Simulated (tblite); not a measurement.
## Run report: BSiO$_{2}$F$_{3}$, geometry relaxation

BSiO$_{2}$F$_{3}$, SMILES FB1O[Si](F)(F)O1, computed with GFN2-xTB geometry optimisation, gas phase (tblite 0.8.0).

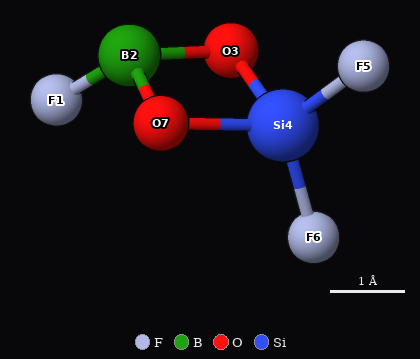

The structure as given in the input (ball-and-stick view, seen at a tilt; atoms are numbered from 1 in the order of the input).

Input file
```
{"job": {"kind": "relax", "xc": "GFN2-xTB", "basis": "xTB"}, "charge": 0, "multiplicity": 1}
F      2.740760     1.727404     1.097325
B      1.927312     0.735122     1.645592
O      2.441551    -0.719696     1.275854
Si     0.876908    -0.997026     0.435131
F     -0.070265    -2.117002     1.189247
F      1.070319    -1.129679    -1.225251
O      0.529209     0.687851     0.928625
```

The first line tells a small driver script what to run in tblite; the rest is the geometry in Å.

Run on 1 CPU thread, shared host.

Command:
```bash
OMP_NUM_THREADS=1 python <driver script> task.json out
```

Log
```
step      E/eV     max force
  0    -693.60478    6.513
  1    -694.92687    4.836
  2    -695.81894    1.888
  3    -695.97594    1.153
  4    -696.07764    0.734
  5    -696.09502    0.460
  6    -696.12526    0.590
  7    -696.16184    0.581
  8    -696.17909    0.355
  9    -696.18637    0.260
 10    -696.19182    0.308
 11    -696.19950    0.364
 12    -696.21221    0.437
 13    -696.23164    0.587
 14    -696.25011    0.625
 15    -696.26287    0.316
 16    -696.26832    0.217
 17    -696.27021    0.195
 18    -696.27223    0.157
 19    -696.27560    0.138
 20    -696.28049    0.108
 21    -696.28243    0.090
 22    -696.28289    0.043
 23    -696.28298    0.027
 24    -696.28304    0.026
 25    -696.28309    0.025
 26    -696.28311    0.013
 27    -696.28312    0.003
```

Trajectory as extended XYZ (Å, eV, eV/Å), 28 frames, from step=0 to step=27
```
7
Properties=species:S:1:pos:R:3:forces:R:3 step=0 energy=-693.60478
F     2.7408    1.7274    1.0973   -1.5920  -1.6810   2.4050
B     1.9273    0.7351    1.6456    0.2560  -1.2600  -6.3840
O     2.4416   -0.7197    1.2759   -3.7450   2.3140   0.1910
Si    0.8769   -0.9970    0.4351    1.3550   1.8650   0.7680
F    -0.0703   -2.1170    1.1892    1.2230   1.4080  -1.2270
F     1.0703   -1.1297   -1.2253   -0.4690   0.0330   2.7990
O     0.5292    0.6879    0.9286    2.9710  -2.6780   1.4490
7
Properties=species:S:1:pos:R:3:forces:R:3 step=1 energy=-694.92687
F     2.7180    1.7034    1.1317   -0.6650  -0.5940   1.6220
B     1.9310    0.7171    1.5544   -0.3330  -1.6600  -4.5300
O     2.3881   -0.6866    1.2786   -2.1580   1.3880   0.1190
Si    0.8963   -0.9704    0.4461    0.7120   1.0190   0.8020
F    -0.0528   -2.0969    1.1717    1.1160   1.2840  -1.0970
F     1.0636   -1.1292   -1.1853   -0.3420   0.0660   2.2390
O     0.5717    0.6496    0.9493    1.6690  -1.5020   0.8450
7
Properties=species:S:1:pos:R:3:forces:R:3 step=2 energy=-695.81894
F     2.6961    1.6833    1.1825    0.1400   0.3350   0.8850
B     1.9219    0.6673    1.4132    0.3260   0.0100  -1.5490
O     2.3195   -0.6427    1.2823    1.2910  -1.2250   0.2920
Si    0.9191   -0.9378    0.4705   -0.4930  -0.6000   0.1590
F    -0.0186   -2.0576    1.1381    0.5700   0.6340  -0.6090
F     1.0530   -1.1273   -1.1161   -0.1460   0.0370   1.0650
O     0.6248    0.6017    0.9761   -1.6890   0.8090  -0.2420
7
Properties=species:S:1:pos:R:3:forces:R:3 step=3 energy=-695.97594
F     2.6940    1.6843    1.2039    0.2860   0.4950   0.6710
B     1.9263    0.6610    1.3677    0.0580  -0.1090  -0.9640
O     2.3275   -0.6540    1.2873    0.7830  -0.8450  -0.0320
Si    0.9156   -0.9413    0.4762    0.0040   0.1940   0.5060
F    -0.0051   -2.0424    1.1240   -0.0220  -0.0790  -0.1850
F     1.0491   -1.1265   -1.0897   -0.0830  -0.0500   0.3550
O     0.6083    0.6059    0.9770   -1.0260   0.3950  -0.3500
7
Properties=species:S:1:pos:R:3:forces:R:3 step=4 energy=-696.07764
F     2.6975    1.6951    1.2398   -0.0730  -0.0300   0.4350
B     1.9294    0.6493    1.3004    0.2780   0.4050  -0.1530
O     2.3426   -0.6763    1.2890    0.2210   0.0400  -0.2990
Si    0.9182   -0.9317    0.4965   -0.0090   0.0790   0.2690
F     0.0043   -2.0333    1.1084   -0.4380  -0.5690   0.1530
F     1.0436   -1.1274   -1.0589   -0.0290  -0.0840  -0.0930
O     0.5803    0.6113    0.9714    0.0500   0.1590  -0.3110
7
Properties=species:S:1:pos:R:3:forces:R:3 step=5 energy=-696.09502
F     2.6969    1.6962    1.2512    0.0750   0.1710   0.3820
B     1.9343    0.6544    1.2895    0.0200   0.0350  -0.0790
O     2.3492   -0.6794    1.2848    0.0180   0.3060  -0.3340
Si    0.9176   -0.9303    0.5029   -0.1410  -0.1450   0.1950
F    -0.0009   -2.0405    1.1085   -0.2740  -0.3640   0.0680
F     1.0424   -1.1288   -1.0560   -0.0440  -0.0740   0.0210
O     0.5762    0.6154    0.9656    0.3450   0.0710  -0.2530
7
Properties=species:S:1:pos:R:3:forces:R:3 step=6 energy=-696.12526
F     2.6985    1.7035    1.2810    0.1010   0.2040   0.2930
B     1.9415    0.6598    1.2642   -0.0400  -0.0420   0.1030
O     2.3597   -0.6769    1.2707   -0.1780   0.4420  -0.3490
Si    0.9124   -0.9329    0.5184   -0.2710  -0.4020  -0.0250
F    -0.0128   -2.0572    1.1077   -0.0550  -0.0810  -0.0090
F     1.0389   -1.1325   -1.0465   -0.0760  -0.0740   0.1900
O     0.5775    0.6233    0.9510    0.5180  -0.0470  -0.2030
7
Properties=species:S:1:pos:R:3:forces:R:3 step=7 energy=-696.16184
F     2.7018    1.7169    1.3310    0.0800   0.1730   0.1870
B     1.9538    0.6712    1.2319   -0.0750  -0.0970   0.2310
O     2.3722   -0.6649    1.2418   -0.3330   0.3650  -0.3050
Si    0.8991   -0.9454    0.5396   -0.1840  -0.3260  -0.1760
F    -0.0328   -2.0851    1.1076    0.1610   0.2080  -0.0470
F     1.0320   -1.1400   -1.0295   -0.1280  -0.1210   0.2570
O     0.5898    0.6342    0.9241    0.4800  -0.2020  -0.1470
7
Properties=species:S:1:pos:R:3:forces:R:3 step=8 energy=-696.17909
F     2.7039    1.7261    1.3638    0.0260   0.0940   0.1340
B     1.9615    0.6792    1.2178   -0.0420  -0.0460   0.2350
O     2.3746   -0.6527    1.2191   -0.1850   0.1150  -0.1820
Si    0.8896   -0.9558    0.5498   -0.0540  -0.1260  -0.1830
F    -0.0438   -2.1003    1.1080    0.2110   0.2850  -0.0220
F     1.0258   -1.1469   -1.0170   -0.1520  -0.1800   0.1290
O     0.6043    0.6373    0.9050    0.1960  -0.1420  -0.1110
7
Properties=species:S:1:pos:R:3:forces:R:3 step=9 energy=-696.18637
F     2.7045    1.7297    1.3753    0.0190   0.0830   0.1430
B     1.9638    0.6827    1.2207   -0.0530  -0.0630   0.1400
O     2.3723   -0.6468    1.2085    0.0060  -0.0530  -0.0760
Si    0.8863   -0.9604    0.5494    0.0530   0.0550  -0.1280
F    -0.0448   -2.1015    1.1091    0.1480   0.2100   0.0280
F     1.0213   -1.1526   -1.0132   -0.1490  -0.2120  -0.0250
O     0.6125    0.6359    0.8968   -0.0250  -0.0210  -0.0820
7
Properties=species:S:1:pos:R:3:forces:R:3 step=10 energy=-696.19182
F     2.7051    1.7332    1.3837   -0.0570  -0.0270   0.1470
B     1.9638    0.6835    1.2270    0.0050   0.0140   0.0540
O     2.3708   -0.6446    1.2012    0.1360  -0.1170   0.0040
Si    0.8859   -0.9617    0.5458    0.1170   0.1650  -0.0780
F    -0.0423   -2.0977    1.1107    0.0650   0.1100   0.0810
F     1.0157   -1.1603   -1.0125   -0.1350  -0.2250  -0.1620
O     0.6168    0.6345    0.8907   -0.1310   0.0790  -0.0460
7
Properties=species:S:1:pos:R:3:forces:R:3 step=11 energy=-696.19950
F     2.7048    1.7373    1.3973   -0.1330  -0.1380   0.1620
B     1.9635    0.6846    1.2382    0.0400   0.0460  -0.0930
O     2.3711   -0.6431    1.1914    0.2250  -0.1100   0.0910
Si    0.8872   -0.9608    0.5384    0.1750   0.2520  -0.0480
F    -0.0369   -2.0894    1.1147   -0.0250   0.0000   0.1370
F     1.0052   -1.1757   -1.0153   -0.1150  -0.2210  -0.2660
O     0.6208    0.6341    0.8819   -0.1670   0.1700   0.0170
7
Properties=species:S:1:pos:R:3:forces:R:3 step=12 energy=-696.21221
F     2.7021    1.7433    1.4291   -0.2530  -0.3210   0.1550
B     1.9639    0.6861    1.2505    0.1140   0.1350  -0.2420
O     2.3756   -0.6407    1.1742    0.2740  -0.0390   0.1790
Si    0.8915   -0.9564    0.5258    0.1800   0.2480  -0.0470
F    -0.0278   -2.0749    1.1231   -0.0950  -0.0810   0.1920
F     0.9839   -1.2072   -1.0215   -0.0810  -0.1890  -0.3380
O     0.6266    0.6368    0.8654   -0.1390   0.2470   0.1020
7
Properties=species:S:1:pos:R:3:forces:R:3 step=13 energy=-696.23164
F     2.6933    1.7487    1.4895   -0.3350  -0.4660   0.1220
B     1.9662    0.6893    1.2626    0.1510   0.1740  -0.3830
O     2.3870   -0.6352    1.1466    0.2360   0.0910   0.2360
Si    0.9004   -0.9467    0.5041    0.1320   0.1290  -0.1360
F    -0.0125   -2.0499    1.1394   -0.1190  -0.1010   0.2260
F     0.9453   -1.2645   -1.0342   -0.0300  -0.0920  -0.2490
O     0.6361    0.6452    0.8385   -0.0340   0.2650   0.1830
7
Properties=species:S:1:pos:R:3:forces:R:3 step=14 energy=-696.25011
F     2.6790    1.7483    1.5592   -0.3470  -0.5180   0.0470
B     1.9701    0.6925    1.2628    0.1750   0.2320  -0.3310
O     2.4017   -0.6272    1.1206    0.1130   0.1700   0.1740
Si    0.9116   -0.9350    0.4794    0.0090  -0.0840  -0.1850
F     0.0041   -2.0223    1.1586   -0.0570  -0.0190   0.1980
F     0.9030   -1.3268   -1.0467    0.0340   0.0460  -0.0630
O     0.6463    0.6575    0.8127    0.0730   0.1740   0.1610
7
Properties=species:S:1:pos:R:3:forces:R:3 step=15 energy=-696.26287
F     2.6653    1.7393    1.5988   -0.1640  -0.2650   0.0540
B     1.9738    0.6954    1.2530    0.0600   0.0940  -0.1980
O     2.4111   -0.6206    1.1105   -0.0210   0.1230   0.0160
Si    0.9189   -0.9286    0.4633   -0.0450  -0.1360  -0.0480
F     0.0142   -2.0051    1.1715    0.0050   0.0540   0.1460
F     0.8802   -1.3599   -1.0529    0.0740   0.1170   0.0000
O     0.6522    0.6665    0.8024    0.0920   0.0140   0.0290
7
Properties=species:S:1:pos:R:3:forces:R:3 step=16 energy=-696.26832
F     2.6571    1.7331    1.6266   -0.1080  -0.1880  -0.0040
B     1.9783    0.6986    1.2343    0.0580   0.1280   0.0270
O     2.4163   -0.6144    1.1020   -0.0600   0.0080  -0.0860
Si    0.9196   -0.9293    0.4612   -0.0060  -0.0520   0.0250
F     0.0160   -2.0006    1.1784    0.0130   0.0650   0.1520
F     0.8710   -1.3720   -1.0504    0.0790   0.1160  -0.0350
O     0.6575    0.6716    0.7944    0.0220  -0.0760  -0.0800
7
Properties=species:S:1:pos:R:3:forces:R:3 step=17 energy=-696.27021
F     2.6519    1.7265    1.6342    0.0810   0.1040   0.0870
B     1.9803    0.7018    1.2300   -0.1220  -0.1480  -0.0300
O     2.4170   -0.6115    1.0985   -0.0320  -0.0560  -0.1040
Si    0.9200   -0.9305    0.4600    0.0110  -0.0100   0.0400
F     0.0167   -1.9978    1.1846    0.0260   0.0750   0.1320
F     0.8697   -1.3738   -1.0520    0.0750   0.1130  -0.0110
O     0.6602    0.6722    0.7911   -0.0370  -0.0770  -0.1140
7
Properties=species:S:1:pos:R:3:forces:R:3 step=18 energy=-696.27223
F     2.6474    1.7241    1.6561    0.0270   0.0250   0.0210
B     1.9824    0.7043    1.2224   -0.0830  -0.0870   0.0450
O     2.4197   -0.6081    1.0874    0.0060  -0.0800  -0.0870
Si    0.9204   -0.9315    0.4587    0.0070  -0.0140  -0.0200
F     0.0182   -1.9933    1.1933    0.0370   0.0870   0.1250
F     0.8636   -1.3822   -1.0519    0.0730   0.1170   0.0240
O     0.6642    0.6737    0.7804   -0.0660  -0.0480  -0.1090
7
Properties=species:S:1:pos:R:3:forces:R:3 step=19 energy=-696.27560
F     2.6414    1.7185    1.6775   -0.0130  -0.0200  -0.0290
B     1.9823    0.7052    1.2157   -0.0630  -0.0710   0.0850
O     2.4218   -0.6066    1.0746    0.0560  -0.0700  -0.0480
Si    0.9216   -0.9332    0.4559   -0.0150  -0.0190  -0.0280
F     0.0215   -1.9845    1.2084    0.0440   0.0850   0.1000
F     0.8607   -1.3857   -1.0529    0.0580   0.0850  -0.0020
O     0.6665    0.6733    0.7674   -0.0670   0.0090  -0.0770
7
Properties=species:S:1:pos:R:3:forces:R:3 step=20 energy=-696.28049
F     2.6313    1.7067    1.7022   -0.0430  -0.0310  -0.0560
B     1.9779    0.7025    1.2116   -0.0370  -0.0790   0.0630
O     2.4246   -0.6076    1.0574    0.0940  -0.0120   0.0170
Si    0.9248   -0.9354    0.4488   -0.0600  -0.0390  -0.0320
F     0.0298   -1.9649    1.2369    0.0380   0.0540   0.0460
F     0.8608   -1.3851   -1.0589    0.0270   0.0260  -0.0330
O     0.6666    0.6708    0.7486   -0.0190   0.0810  -0.0040
7
Properties=species:S:1:pos:R:3:forces:R:3 step=21 energy=-696.28243
F     2.6269    1.7000    1.7040   -0.0180   0.0240  -0.0160
B     1.9729    0.6976    1.2142   -0.0220  -0.0870   0.0050
O     2.4254   -0.6103    1.0539    0.0500   0.0140   0.0250
Si    0.9262   -0.9363    0.4443   -0.0530  -0.0210  -0.0200
F     0.0352   -1.9535    1.2511    0.0140   0.0110   0.0220
F     0.8650   -1.3796   -1.0647    0.0100  -0.0040  -0.0390
O     0.6642    0.6690    0.7436    0.0200   0.0630   0.0230
7
Properties=species:S:1:pos:R:3:forces:R:3 step=22 energy=-696.28289
F     2.6253    1.6983    1.7027   -0.0150   0.0280  -0.0010
B     1.9706    0.6943    1.2169    0.0100  -0.0410  -0.0090
O     2.4261   -0.6114    1.0542   -0.0020   0.0060   0.0080
Si    0.9264   -0.9361    0.4416   -0.0330  -0.0040  -0.0140
F     0.0377   -1.9491    1.2559    0.0050  -0.0040   0.0100
F     0.8663   -1.3783   -1.0682    0.0070  -0.0020  -0.0130
O     0.6634    0.6692    0.7434    0.0270   0.0170   0.0180
7
Properties=species:S:1:pos:R:3:forces:R:3 step=23 energy=-696.28298
F     2.6252    1.6988    1.7002   -0.0130   0.0230   0.0040
B     1.9704    0.6931    1.2178    0.0210  -0.0120  -0.0060
O     2.4259   -0.6118    1.0555   -0.0140  -0.0100  -0.0010
Si    0.9258   -0.9360    0.4412   -0.0180   0.0090  -0.0050
F     0.0378   -1.9492    1.2559    0.0010  -0.0080   0.0090
F     0.8674   -1.3772   -1.0689    0.0060  -0.0010  -0.0090
O     0.6633    0.6693    0.7448    0.0160  -0.0010   0.0090
7
Properties=species:S:1:pos:R:3:forces:R:3 step=24 energy=-696.28304
F     2.6250    1.6997    1.6989   -0.0120   0.0110   0.0030
B     1.9708    0.6923    1.2184    0.0250   0.0090  -0.0030
O     2.4255   -0.6122    1.0562   -0.0150  -0.0200  -0.0050
Si    0.9250   -0.9358    0.4410   -0.0080   0.0120   0.0000
F     0.0377   -1.9497    1.2558    0.0020  -0.0050   0.0050
F     0.8680   -1.3767   -1.0694    0.0050   0.0010  -0.0020
O     0.6637    0.6695    0.7457    0.0030  -0.0090   0.0020
7
Properties=species:S:1:pos:R:3:forces:R:3 step=25 energy=-696.28309
F     2.6246    1.7006    1.6979   -0.0080   0.0010   0.0010
B     1.9717    0.6917    1.2183    0.0180   0.0170   0.0000
O     2.4250   -0.6129    1.0566   -0.0080  -0.0210  -0.0050
Si    0.9239   -0.9357    0.4411    0.0010   0.0120   0.0030
F     0.0376   -1.9504    1.2559    0.0020  -0.0030   0.0020
F     0.8689   -1.3759   -1.0697    0.0020   0.0010   0.0010
O     0.6641    0.6695    0.7464   -0.0060  -0.0080  -0.0030
7
Properties=species:S:1:pos:R:3:forces:R:3 step=26 energy=-696.28311
F     2.6240    1.7010    1.6983   -0.0040  -0.0040  -0.0010
B     1.9725    0.6916    1.2179    0.0070   0.0110   0.0010
O     2.4247   -0.6135    1.0563   -0.0010  -0.0110  -0.0020
Si    0.9233   -0.9355    0.4411    0.0030   0.0060   0.0020
F     0.0377   -1.9504    1.2565    0.0020  -0.0010   0.0000
F     0.8692   -1.3756   -1.0698    0.0000   0.0010   0.0020
O     0.6644    0.6694    0.7463   -0.0060  -0.0010  -0.0030
7
Properties=species:S:1:pos:R:3:forces:R:3 step=27 energy=-696.28312
F     2.6237    1.7009    1.6986   -0.0010  -0.0020  -0.0010
B     1.9727    0.6917    1.2176    0.0000   0.0020   0.0010
O     2.4246   -0.6138    1.0560    0.0010  -0.0030   0.0000
Si    0.9232   -0.9354    0.4411    0.0010   0.0020   0.0010
F     0.0379   -1.9503    1.2568    0.0010  -0.0010   0.0000
F     0.8693   -1.3756   -1.0697    0.0000   0.0000   0.0010
O     0.6644    0.6694    0.7461   -0.0010   0.0020  -0.0020
```

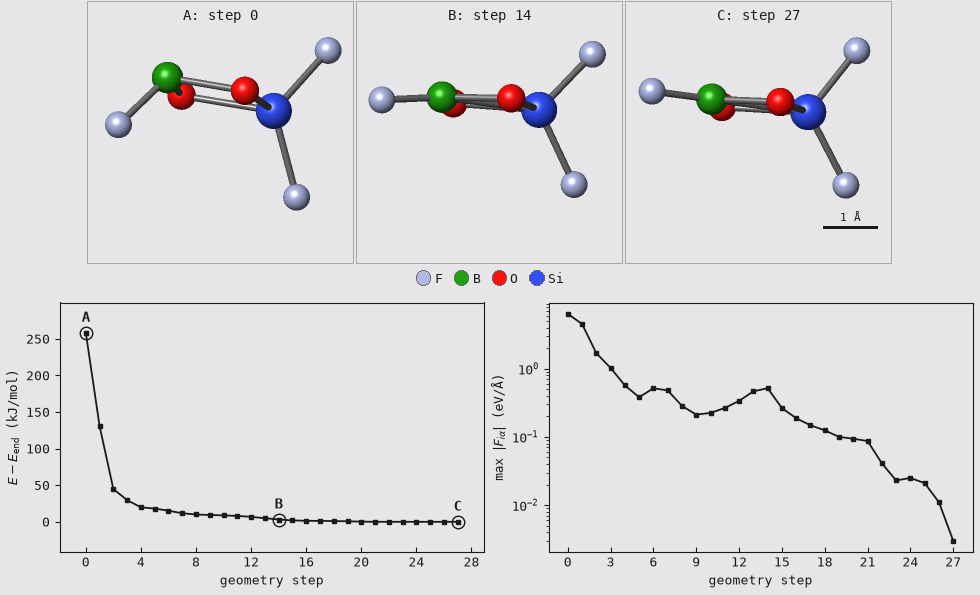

Frames of the relaxation (ball-and-stick view, seen at a tilt) above the curves, on which the letters mark them (steps are counted from 0).

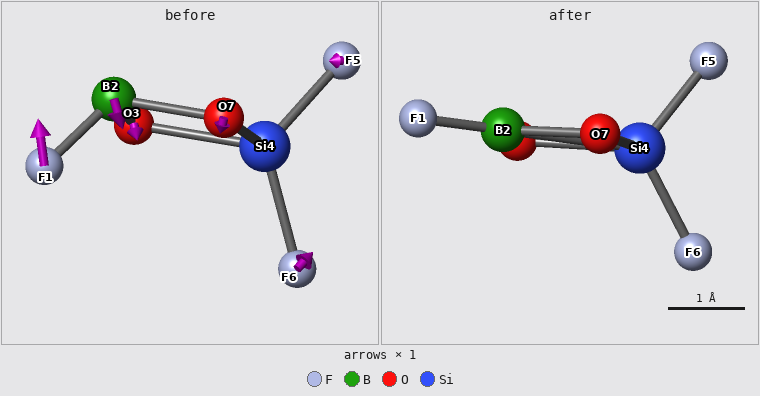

Before (left) and after (right) the relaxation, at one scale (ball-and-stick view, seen at a tilt). The pink arrows give the displacements, at true length. After 27 geometry steps the energy has fallen by 258.4 kJ/mol. The largest force component goes from 6.4 to 0.003 eV/Å. F1 moves most after the best rigid fit: 0.63 Å. By element the largest moves are F 0.63 Å, B 0.42 Å, O 0.24 Å, Si 0.08 Å. Among the contacts that change: B2–Si4 2.360 → 2.086 Å, B2–O3 1.587 → 1.391 Å, B2–O7 1.572 → 1.391 Å, O3–Si4 1.798 → 1.654 Å. Among the angles that change: F1–B2–O7 111.1° → 127.7°, F1–B2–O3 111.8° → 127.7°, F5–Si4–F6 117.7° → 107.3°. (Atoms are counted from 1 in the order of the input.)

Summary

| quantity | value |
| --- | --- |
| outcome | converged |
| total energy | −696.2831 eV |
| wall time | 0.85 s |
| peak memory | 0.18 GiB |

Hardware used: one thread of Arm Neoverse N1. The machine was shared with other jobs.
